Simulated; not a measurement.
# Nb/BP/Nb, plane by plane

A film of BP between Nb on both sides, with empty space beyond the electrodes. The atoms were relaxed with PBE.

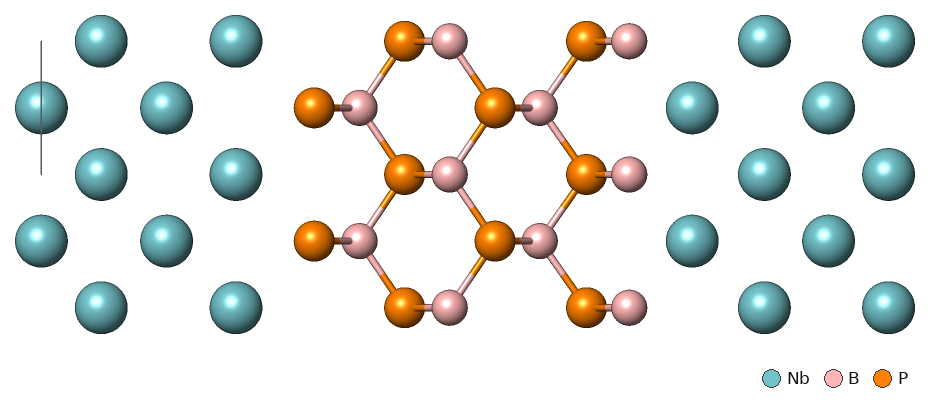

BP has the zinc-blende structure here. Left to right the picture shows four planes of Nb, eight planes that each hold B or P, and four planes of Nb. From its first to its last plane the BP film measures 7.83 Å. Next to it the electrodes' nearest planes stand 1.94 Å away on the left and 1.56 Å on the right. To share one net in the plane, the materials are stretched (+) or compressed (−) along the interface: BP by +2.9 %.

| plane | atoms | distance to the next (Å) |
| --- | --- | --- |
| 1 | 1 Nb | 1.49 |
| 2 | 1 Nb | 1.62 |
| 3 | 1 Nb | 1.73 |
| 4 | 1 Nb | 1.94 |
| 5 | 1 P | 1.13 |
| 6 | 1 B | 1.12 |
| 7 | 1 P | 1.12 |
| 8 | 1 B | 1.13 |
| 9 | 1 P | 1.11 |
| 10 | 1 B | 1.16 |
| 11 | 1 P | 1.06 |
| 12 | 1 B | 1.56 |
| 13 | 1 Nb | 1.79 |
| 14 | 1 Nb | 1.59 |
| 15 | 1 Nb | 1.49 |
| 16 | 1 Nb |  |

Measured cost: 98 s on 4 threads of Intel Xeon Platinum 8259CL at 2.50GHz (Skylake/Cascade Lake), shared host (relaxation of atoms, PBE, Nb2BP, 16 atoms, k-mesh 8×8×1, cutoff 420 eV).
